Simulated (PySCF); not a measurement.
# Run report: C3H7 (charge −1), saddle-point search (part 1 of 5)

- system: C3H7, charge −1
- method: HF/cc-pVDZ, RHF, sfX2C (PySCF 2.14.0)

Figures and captions count atoms from 1; the log counts them from 0 in places.

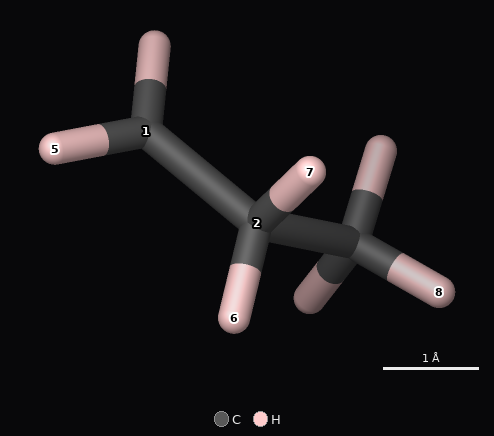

The input geometry (stick view, seen at a tilt; atoms are numbered from 1 in the order of the input). Bond lengths as drawn: C–C 1.53 Å and C–H 1.09 to 1.14 Å.

## Input file (input.py)
```python
from pyscf import gto, scf
from pyscf.geomopt.geometric_solver import kernel as optimise

molecule = gto.Mole()
molecule.atom = [
    ('C', (-1.308500, 0.438730, -0.428900)),
    ('C', (0.041791, 0.476705, 0.279508)),
    ('C', (0.471751, -0.652185, 1.220778)),
    ('H', (-1.800863, -0.561191, -0.659779)),
    ('H', (-1.813585, 1.413554, -0.721398)),
    ('H', (0.320291, 1.435915, 0.752378)),
    ('H', (0.714511, 0.397005, -0.632482)),
    ('H', (1.544791, -0.618305, 1.451618)),
    ('H', (-0.088049, -0.588255, 2.153208)),
    ('H', (0.252251, -1.619365, 0.766178)),
]
molecule.max_memory = 1860
molecule.charge = -1
molecule.basis = 'cc-pvdz'
molecule.verbose = 3
molecule.build()

calc0 = scf.RHF(molecule)
calc0 = calc0.sfx2c1e()
calc0 = calc0.density_fit()
converged, mol_eq = optimise(calc0, maxsteps=60, transition=True, hessian=True)
print('converged:', converged)
print(mol_eq.tostring())

calc0.reset(mol_eq)
molecule = mol_eq
calc0.kernel()
energy = calc0.e_tot
print('E(%s) = %.9f' % ('HF', energy))
```

Command:
```bash
OMP_NUM_THREADS=1 python input.py
```

## What the program printed
```
converged SCF energy = -117.568428676316

#|     Arguments passed to driver run_optimizer():      |#
customengine              <pyscf.geomopt.geometric_solver.PySCFEngine object>
maxiter                   60
transition                True
----------------------------------------------------------
 Transition state optimization requested.
Custom engine selected.
Requested bond order-based connectivity but it is not available in the current engine
Bonds will be generated from interatomic distances less than 1.20 times sum of covalent radii
30 internal coordinates being used (instead of 30 Cartesians)
Internal coordinate system (atoms numbered from 1):
Distance 1-2
Distance 1-4
Distance 1-5
Distance 2-3
Distance 2-6
Distance 2-7
Distance 3-8
Distance 3-9
Distance 3-10
Angle 2-1-5
Angle 4-1-5
Angle 1-2-3
Angle 1-2-6
Angle 1-2-7
Angle 3-2-6
Angle 3-2-7
Angle 6-2-7
Angle 2-3-8
Angle 2-3-9
Angle 2-3-10
Angle 8-3-9
Angle 8-3-10
Angle 9-3-10
Out-of-Plane 1-2-4-5
Dihedral 4-1-2-3
Dihedral 4-1-2-6
Dihedral 4-1-2-7
Dihedral 5-1-2-3
Dihedral 5-1-2-6
Dihedral 5-1-2-7
Dihedral 1-2-3-8
Dihedral 1-2-3-9
Dihedral 1-2-3-10
Dihedral 6-2-3-8
Dihedral 6-2-3-9
Dihedral 6-2-3-10
Dihedral 7-2-3-8
Dihedral 7-2-3-9
Dihedral 7-2-3-10
Translation-X 1-10
Translation-Y 1-10
Translation-Z 1-10
Rotation-A 1-10
Rotation-B 1-10
Rotation-C 1-10
<class 'geometric.internal.Distance'> : 9
<class 'geometric.internal.Angle'> : 14
<class 'geometric.internal.OutOfPlane'> : 1
<class 'geometric.internal.Dihedral'> : 15
<class 'geometric.internal.TranslationX'> : 1
<class 'geometric.internal.TranslationY'> : 1
<class 'geometric.internal.TranslationZ'> : 1
<class 'geometric.internal.RotationA'> : 1
<class 'geometric.internal.RotationB'> : 1
<class 'geometric.internal.RotationC'> : 1
> ===== Optimization Info: ====
> Job type: Transition state optimization
> Maximum number of optimization cycles: 60
> Initial / maximum trust radius (Angstrom): 0.010 / 0.030
> Convergence Criteria:
> Will converge when all 5 criteria are reached:
>  |Delta-E| < 1.00e-06
>  RMS-Grad  < 3.00e-04
>  Max-Grad  < 4.50e-04
>  RMS-Disp  < 1.20e-03
>  Max-Disp  < 1.80e-03
> === End Optimization Info ===

Geometry optimization cycle 1
Cartesian coordinates (Angstrom)
 Atom        New coordinates             dX        dY        dZ
   C  -1.308500   0.438730  -0.428900    0.000000  0.000000  0.000000
   C   0.041791   0.476705   0.279508    0.000000  0.000000  0.000000
   C   0.471751  -0.652185   1.220778    0.000000  0.000000  0.000000
   H  -1.800863  -0.561191  -0.659779    0.000000  0.000000  0.000000
   H  -1.813585   1.413554  -0.721398    0.000000  0.000000  0.000000
   H   0.320291   1.435915   0.752378    0.000000  0.000000  0.000000
   H   0.714511   0.397005  -0.632482    0.000000 -0.000000  0.000000
   H   1.544791  -0.618305   1.451618    0.000000  0.000000 -0.000000
   H  -0.088049  -0.588255   2.153208    0.000000  0.000000  0.000000
   H   0.252251  -1.619365   0.766178    0.000000  0.000000  0.000000

WARN: Mole.unit (angstrom) is changed to Bohr

converged SCF energy = -117.568428676317
--------------- DFsfX2C1eRHF_Scanner gradients ---------------
         x                y                z
0 C     0.0353229200    -0.0013633515    -0.0178351098
1 C    -0.0118196463     0.0041824533     0.0598123350
2 C     0.0111176489    -0.0051888273     0.0021114095
3 H    -0.0128476903    -0.0277846739    -0.0054363345
4 H    -0.0107183189     0.0277425765    -0.0093431174
5 H     0.0083929604    -0.0002792035     0.0006108859
6 H    -0.0219760734    -0.0030325364    -0.0243117251
7 H    -0.0006657213    -0.0006335148     0.0003663824
8 H     0.0032732664     0.0029088234    -0.0062045763
9 H    -0.0000793457     0.0034482542     0.0002298503
----------------------------------------------
cycle 1: E = -117.568428676  dE = -117.568  norm(grad) = 0.0928466
>> Using Hessian data provided via params...
>> Initial Cartesian Hessian Eigenvalues
Hessian Eigenvalues:  -7.283e-02 -3.144e-03 -5.224e-09  5.316e-10  5.193e-09  3.142e-04  1.224e-03
 2.937e-03  1.027e-02  1.407e-02  3.119e-02  4.703e-02    .....    8.356e-01  8.982e-01  9.329e-01

== Summary of harmonic free energy analysis ==
Note: Rotational symmetry is set to 1 regardless of true symmetry
1 Imaginary Frequencies (cm^-1): 696.756i
Note: Free energy does not include contribution from imaginary mode(s)

Free energy contributions calculated at @ 300.00 K:
Zero-point vibrational energy:                                   55.2842 kcal/mol
H   (Trans + Rot + Vib = Tot):   1.4904 +   0.8942 +   0.8673 =   3.2519 kcal/mol
S   (Trans + Rot + Vib = Tot):  37.2653 +  22.5741 +   4.3796 =  64.2189 cal/mol/K
TS  (Trans + Rot + Vib = Tot):  11.1796 +   6.7722 +   1.3139 =  19.2657 kcal/mol

Ground State Electronic Energy    : E0                        =  -117.56842868 au (    -73775.3028 kcal/mol)
Free Energy Correction (Harmonic) : ZPVE + [H-TS]_T,R,V       =     0.06258148 au (        39.2705 kcal/mol)
Gibbs Free Energy (Harmonic)      : E0 + ZPVE + [H-TS]_T,R,V  =  -117.50584720 au (    -73736.0324 kcal/mol)

Step    0 : Gradient = 2.936e-02/6.111e-02 (rms/max) Energy = -117.5684286763
Hessian Eigenvalues:  -2.474e-02 -5.193e-03 -5.403e-08  4.903e-09  5.405e-08  1.307e-05  2.950e-05
 5.399e-05  3.476e-03  3.430e-02  5.135e-02  5.228e-02    .....    3.662e-01  3.754e-01  3.880e-01

Geometry optimization cycle 2
Cartesian coordinates (Angstrom)
 Atom        New coordinates             dX        dY        dZ
   C  -1.305353   0.436570  -0.429513    0.003147 -0.002160 -0.000613
   C   0.046129   0.480289   0.274762    0.004338  0.003584 -0.004746
   C   0.467782  -0.651033   1.216646   -0.003969  0.001152 -0.004132
   H  -1.797329  -0.559807  -0.645922    0.003534  0.001384  0.013857
   H  -1.817382   1.403424  -0.712756   -0.003797 -0.010130  0.008642
   H   0.321568   1.440628   0.746306    0.001277  0.004713 -0.006072
   H   0.727391   0.398683  -0.628639    0.012880  0.001678  0.003843
   H   1.539914  -0.619939   1.452847   -0.004877 -0.001634  0.001229
   H  -0.096711  -0.588496   2.147880   -0.008662 -0.000241 -0.005328
   H   0.248379  -1.617711   0.759499   -0.003872  0.001654 -0.006679
converged SCF energy = -117.570421456112
--------------- DFsfX2C1eRHF_Scanner gradients ---------------
         x                y                z
0 C     0.0313270023    -0.0018500738    -0.0177754147
1 C    -0.0101481540     0.0053180707     0.0577534501
2 C     0.0105883148    -0.0052452276     0.0009092278
3 H    -0.0113482773    -0.0248188564    -0.0048208366
4 H    -0.0093774145     0.0247042543    -0.0085699599
5 H     0.0081092800    -0.0002541594     0.0000829506
6 H    -0.0211302480    -0.0031569133    -0.0227509360
7 H    -0.0007465295    -0.0004184664     0.0002344415
8 H     0.0028560681     0.0027934213    -0.0052893929
9 H    -0.0001300419     0.0029279505     0.0002264702
----------------------------------------------
cycle 2: E = -117.570421456  dE = -0.00199278  norm(grad) = 0.0868383
Step    1 : Displace = 9.692e-03/1.437e-02 (rms/max) Trust = 1.000e-02 (=) Grad = 2.746e-02/5.888e-02 (rms/max) E (change) = -117.5704214561 (-1.993e-03) Quality = 1.000
Hessian Eigenvalues:  -2.484e-02 -5.190e-03 -5.403e-08  4.903e-09  5.405e-08  1.307e-05  2.953e-05
 5.399e-05  3.476e-03  3.432e-02  5.135e-02  5.229e-02    .....    3.662e-01  3.754e-01  3.880e-01

Geometry optimization cycle 3
Cartesian coordinates (Angstrom)
 Atom        New coordinates             dX        dY        dZ
   C  -1.300873   0.433516  -0.429751    0.004480 -0.003054 -0.000237
   C   0.052389   0.485423   0.267444    0.006260  0.005134 -0.007318
   C   0.461817  -0.649291   1.210457   -0.005966  0.001743 -0.006189
   H  -1.791523  -0.558217  -0.625123    0.005807  0.001590  0.020799
   H  -1.822881   1.388925  -0.699992   -0.005499 -0.014499  0.012764
   H   0.323164   1.447460   0.737150    0.001596  0.006832 -0.009156
   H   0.746715   0.401115  -0.623043    0.019324  0.002432  0.005597
   H   1.532563  -0.622444   1.454809   -0.007351 -0.002505  0.001962
   H  -0.109637  -0.588762   2.139600   -0.012926 -0.000266 -0.008281
   H   0.242655  -1.615117   0.749557   -0.005724  0.002593 -0.009941
converged SCF energy = -117.573127071228
--------------- DFsfX2C1eRHF_Scanner gradients ---------------
         x                y                z
0 C     0.0255716206    -0.0025325083    -0.0174746859
1 C    -0.0079049713     0.0068418003     0.0545694618
2 C     0.0097081795    -0.0053370225    -0.0007488028
3 H    -0.0091219070    -0.0205215024    -0.0039727348
4 H    -0.0073997049     0.0203488359    -0.0074836397
5 H     0.0076716233    -0.0002042173    -0.0006633876
6 H    -0.0198133374    -0.0033165272    -0.0204629690
7 H    -0.0008260117    -0.0001225070     0.0000734565
8 H     0.0023125059     0.0025995496    -0.0040747164
9 H    -0.0001979971     0.0022440989     0.0002380180
----------------------------------------------
cycle 3: E = -117.573127071  dE = -0.00270562  norm(grad) = 0.0783406
Step    2 : Displace = 1.442e-02/2.165e-02 (rms/max) Trust = 1.414e-02 (+) Grad = 2.477e-02/5.556e-02 (rms/max) E (change) = -117.5731270712 (-2.706e-03) Quality = 0.999
Hessian Eigenvalues:  -2.504e-02 -5.185e-03 -5.403e-08  4.903e-09  5.405e-08  1.307e-05  2.953e-05
 5.399e-05  3.476e-03  3.438e-02  5.136e-02  5.230e-02    .....    3.662e-01  3.754e-01  3.880e-01

Geometry optimization cycle 4
Cartesian coordinates (Angstrom)
 Atom        New coordinates             dX        dY        dZ
   C  -1.295184   0.429528  -0.428543    0.005689 -0.003988  0.001208
   C   0.060670   0.491995   0.256705    0.008280  0.006572 -0.010739
   C   0.453581  -0.646817   1.201879   -0.008236  0.002474 -0.008578
   H  -1.783045  -0.556920  -0.596465    0.008478  0.001296  0.028658
   H  -1.830117   1.370262  -0.682472   -0.007236 -0.018663  0.017520
   H   0.324631   1.456421   0.724228    0.001467  0.008960 -0.012921
   H   0.773983   0.404321  -0.615527    0.027268  0.003205  0.007516
   H   1.522318  -0.625932   1.457875   -0.010245 -0.003488  0.003065
   H  -0.127518  -0.588895   2.127498   -0.017881 -0.000133 -0.012102
   H   0.235071  -1.611353   0.735931   -0.007584  0.003764 -0.013627
converged SCF energy = -117.576405652536
--------------- DFsfX2C1eRHF_Scanner gradients ---------------
         x                y                z
0 C     0.0182186876    -0.0033996949    -0.0165836770
1 C    -0.0053004317     0.0086280341     0.0498707407
2 C     0.0083310159    -0.0054567372    -0.0027819201
3 H    -0.0062131831    -0.0149855270    -0.0029649922
4 H    -0.0048047412     0.0148162922    -0.0061168860
5 H     0.0070330404    -0.0001079399    -0.0015995571
6 H    -0.0178227105    -0.0034833623    -0.0173684351
7 H    -0.0008628897     0.0002324058    -0.0000771292
8 H     0.0017003517     0.0022910309    -0.0026531678
9 H    -0.0002791395     0.0014654982     0.0002750238
----------------------------------------------
cycle 4: E = -117.576405653  dE = -0.00327858  norm(grad) = 0.0675929
Step    3 : Displace = 1.984e-02/2.991e-02 (rms/max) Trust = 2.000e-02 (+) Grad = 2.137e-02/5.089e-02 (rms/max) E (change) = -117.5764056525 (-3.279e-03) Quality = 0.997
Hessian Eigenvalues:  -2.522e-02 -5.176e-03 -5.403e-08  4.903e-09  5.405e-08  1.307e-05  2.953e-05
 5.399e-05  3.477e-03  3.454e-02  5.137e-02  5.233e-02    .....    3.662e-01  3.754e-01  3.882e-01

Geometry optimization cycle 5
Cartesian coordinates (Angstrom)
 Atom        New coordinates             dX        dY        dZ
   C  -1.288446   0.424095  -0.422061    0.006738 -0.005432  0.006482
   C   0.071856   0.499760   0.239125    0.011186  0.007765 -0.017580
   C   0.442035  -0.643042   1.189582   -0.011546  0.003775 -0.012297
   H  -1.771352  -0.556577  -0.556993    0.011693  0.000344  0.039472
   H  -1.839506   1.346626  -0.656994   -0.009388 -0.023636  0.025477
   H   0.324491   1.467650   0.704820   -0.000140  0.011230 -0.019409
   H   0.815659   0.408636  -0.605344    0.041676  0.004315  0.010183
   H   1.507567  -0.630647   1.463411   -0.014751 -0.004715  0.005536
   H  -0.153438  -0.588049   2.108514   -0.025920  0.000847 -0.018984
   H   0.225523  -1.605845   0.717050   -0.009549  0.005508 -0.018880
converged SCF energy = -117.580427612747
--------------- DFsfX2C1eRHF_Scanner gradients ---------------
         x                y                z
0 C     0.0096023267    -0.0044441975    -0.0143190611
1 C    -0.0027428902     0.0104390338     0.0420620823
2 C     0.0060295130    -0.0055152244    -0.0050835705
3 H    -0.0027670441    -0.0081916343    -0.0017668156
4 H    -0.0016650718     0.0081403576    -0.0043306810
5 H     0.0059831422     0.0000824955    -0.0026597018
6 H    -0.0143626057    -0.0035596981    -0.0130181959
7 H    -0.0007924830     0.0006044719    -0.0001361197
8 H     0.0010860782     0.0017656865    -0.0010803406
9 H    -0.0003709653     0.0006787090     0.0003324040
----------------------------------------------
cycle 5: E = -117.580427613  dE = -0.00402196  norm(grad) = 0.0538469
Step    4 : Displace = 2.836e-02/4.314e-02 (rms/max) Trust = 2.828e-02 (+) Grad = 1.703e-02/4.342e-02 (rms/max) E (change) = -117.5804276127 (-4.022e-03) Quality = 0.995
Hessian Eigenvalues:  -2.553e-02 -5.168e-03 -5.403e-08  4.903e-09  5.405e-08  1.307e-05  2.953e-05
 5.399e-05  3.478e-03  3.509e-02  5.142e-02  5.237e-02    .....    3.662e-01  3.754e-01  3.884e-01

Geometry optimization cycle 6
Cartesian coordinates (Angstrom)
 Atom        New coordinates             dX        dY        dZ
   C  -1.283288   0.418864  -0.408809    0.005158 -0.005232  0.013252
   C   0.083324   0.503528   0.214469    0.011468  0.003769 -0.024656
   C   0.430985  -0.638650   1.176832   -0.011051  0.004392 -0.012749
   H  -1.763915  -0.556896  -0.519629    0.007437 -0.000319  0.037363
   H  -1.848659   1.327409  -0.626078   -0.009153 -0.019217  0.030916
   H   0.319324   1.474640   0.682542   -0.005167  0.006989 -0.022278
   H   0.866791   0.412824  -0.595740    0.051132  0.004188  0.009604
   H   1.492176  -0.633561   1.472608   -0.015390 -0.002913  0.009197
   H  -0.182493  -0.584206   2.085005   -0.029055  0.003843 -0.023509
   H   0.220144  -1.601345   0.699909   -0.005379  0.004500 -0.017142
converged SCF energy = -117.58410066999
--------------- DFsfX2C1eRHF_Scanner gradients ---------------
         x                y                z
0 C     0.0040313439    -0.0049206658    -0.0101040646
1 C    -0.0018320646     0.0107541905     0.0307375742
2 C     0.0032979867    -0.0051325694    -0.0062677053
3 H    -0.0006097379    -0.0030974597    -0.0006911939
4 H     0.0003575283     0.0032012497    -0.0026592695
5 H     0.0044656729     0.0002990425    -0.0030930182
6 H    -0.0093918269    -0.0032175824    -0.0082792071
7 H    -0.0005962829     0.0007505392    -0.0000001558
8 H     0.0006979861     0.0011059554     0.0000424192
9 H    -0.0004206056     0.0002573000     0.0003146211
----------------------------------------------
cycle 6: E = -117.58410067  dE = -0.00367306  norm(grad) = 0.0388643
Step    5 : Displace = 3.087e-02/5.225e-02 (rms/max) Trust = 3.000e-02 (+) Grad = 1.229e-02/3.262e-02 (rms/max) E (change) = -117.5841006700 (-3.673e-03) Quality = 0.990
Hessian Eigenvalues:  -2.570e-02 -5.180e-03 -5.403e-08  4.903e-09  5.405e-08  1.307e-05  2.953e-05
 5.399e-05  3.481e-03  3.626e-02  5.146e-02  5.238e-02    .....    3.662e-01  3.754e-01  3.884e-01
```

Time and hardware: the PySCF run behind this (10 atoms in its input) needed 2.3 min of wall time on one thread of Intel Xeon at 2.5 GHz (Skylake/Cascade Lake). The host was shared, so the time is rough.
